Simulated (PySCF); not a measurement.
**Frequency calculation, with input and output: Ru2F (charge +1)**

The run: frequency calculation of Ru2F, charge +1. Method and program: RKS-based PBE0, F def2-TZVP, Ru def2-TZVP with ECP28; non-relativistic Hamiltonian with a scalar-relativistic core potential; density fitting (PySCF 2.14.0).

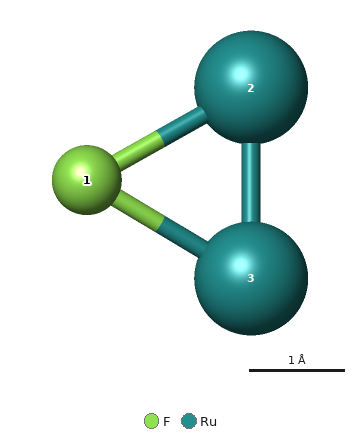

Figure 1. The structure as given in the input (ball-and-stick view, seen at a tilt; atoms are numbered from 1 in the order of the input). Sticks mark near contacts.

Key numbers

```tsv
quantity	value
outcome	converged
total energy	−289.153213 hartree
HOMO	−11.61 eV
LUMO	−9.34 eV
zero-point energy	0.002516 hartree
wavenumbers, lowest and highest	253 and 559 cm⁻¹
hardware	4 threads of AMD EPYC (Zen 5), 24 GiB of memory available, shared host
wall time	16 s (CPU time 60 s)
peak memory	1 GiB
```

Notes

The run takes a singlet; with an open-shell metal another spin state may lie lower.

Input
```python
from pyscf import gto, scf, dft
mol = gto.M(atom='''
F     -1.619758    -0.000000     0.000000
Ru     0.151085     1.008140     0.000000
Ru     0.151085    -1.008140     0.000000''',
    basis={'F': 'def2-TZVP', 'Ru': 'def2-TZVP'},
    ecp={'Ru': 'def2-TZVP'},
    charge=1, spin=0)
mf = dft.RKS(mol, xc='PBE0')
mf.grids.atom_grid = (75, 302)
aux = {'F': 'def2-universal-JKFIT', 'Ru': 'def2-universal-JKFIT'}
mf = mf.density_fit(auxbasis=aux)
mf.conv_tol = 1e-09
mf.diis_space = 10
mf.max_cycle = 60
mf.verbose = 4
mf.kernel()
```

The script is an equivalent of the set-up of the self-consistent field. The run itself was carried out by a driver, which started from the orbitals of the step before it where there was one and computed the further properties.

Launched with:
```bash
OMP_NUM_THREADS=4 python axn.py task.json out
```

Log
```
init E= -289.153212710588
  HOMO = -0.426582915330698  LUMO = -0.343081319899987  gap/eV = 2.27219
cycle= 1 E= -289.15321271059  delta_E= -1.82e-12  |g|= 1.22e-06  |ddm|= 5.39e-06
  HOMO = -0.426582814360965  LUMO = -0.343081271172583  gap/eV = 2.27219
Extra cycle  E= -289.153212710591  delta_E= -1.25e-12  |g|= 2.27e-06  |ddm|= 4.24e-06
converged SCF energy = -289.153212710591
```

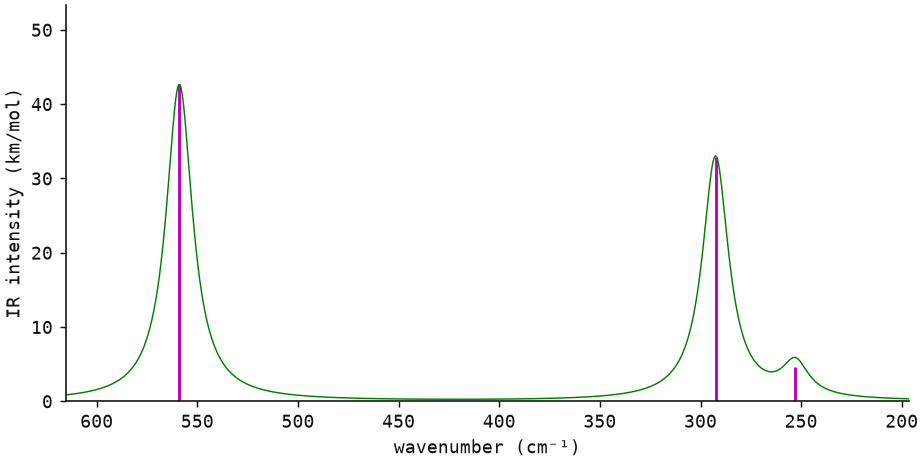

Figure 2. Harmonic infrared spectrum, unscaled: sticks (degenerate modes added up, dark ones marked on the axis) with a Lorentzian envelope of 16 cm⁻¹ full width, scaled to the tallest stick. 3 modes from 253 to 559 cm⁻¹, none imaginary. The strongest line is at 559 cm⁻¹ (43 km/mol). All modes, in cm⁻¹ (km/mol): 253 (4.6), 293 (33), 559 (43).
